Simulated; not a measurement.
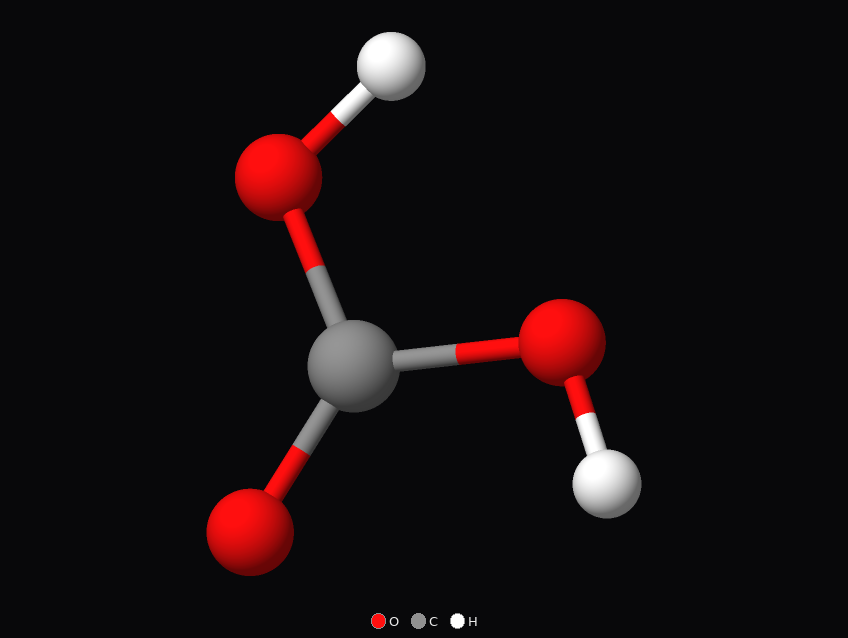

Ball-and-stick drawing of a structure.

Question: What is the molecular formula?

Answer: CH2O3, 6 atoms: 1 carbon, 2 hydrogen and 3 oxygen.

Question: How many bonds of each kind are drawn?

Answer: 3 C–O, 2 O–H. Sticks follow a distance rule.

Question: Which point group does it belong to?

Answer: Cs.

The parts below concern this one geometry. Atoms keep their numbers from picture to picture. Computed geometry: PBE0-D4/def2-TZVP optimisation.

Electronic properties

Method: RKS PBE0-D4/def2-TZVPP.

Question: Estimate the LUMO energy (Kohn–Sham orbital).

Answer: 0.52 eV.

Question: Estimate the HOMO energy (Kohn–Sham orbital).

Answer: −8.78 eV.

Vibrations

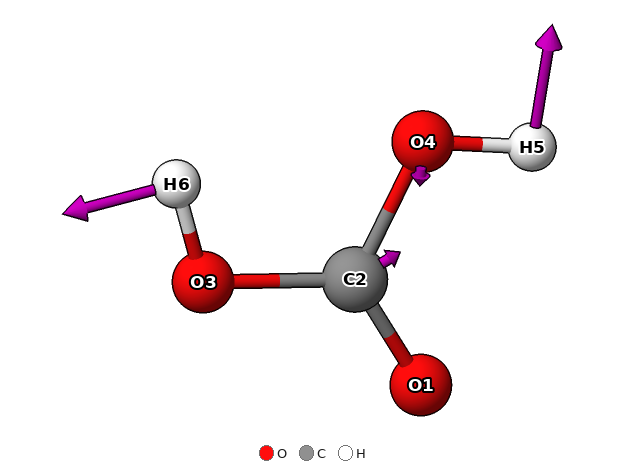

The arrows show one normal mode. Harmonic vibrations computed with RKS PBE0-D4/def2-TZVP at a stationary point of the same level.

Question: Estimate its harmonic wavenumber.

Answer: 1167 cm⁻¹; it is mode 7 of 12 counted from the lowest.

Dipole moment

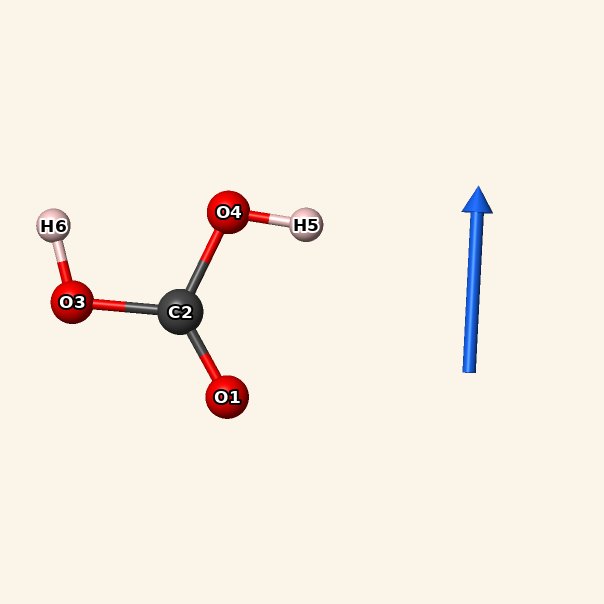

The arrow beside the molecule shows the direction of the dipole moment, from the negative to the positive end (its length means nothing). Level of theory: RKS PBE0-D4/def2-TZVP.

Question: How large is the dipole moment?

Answer: 3.22 D; it points from the side of O1 to the side of O4, H5 (the outermost atoms at the two ends).

Wall-clock times with 6 atoms in the input: PBE0-D4/def2-TZVPP, 0.7 s; PBE0-D4/def2-TZVP relaxation, 5.5 s; PBE0-D4/def2-TZVP vibrational analysis, 19 s. They ran on 4 threads of Arm Neoverse V2. Launch command: `dft run in.yaml --threads 4 --pin off --events-out ev --progress --plain --max-ram 9574MiB`. This isn't a like-for-like benchmark. The hosts were shared with other jobs. The program was a development build.
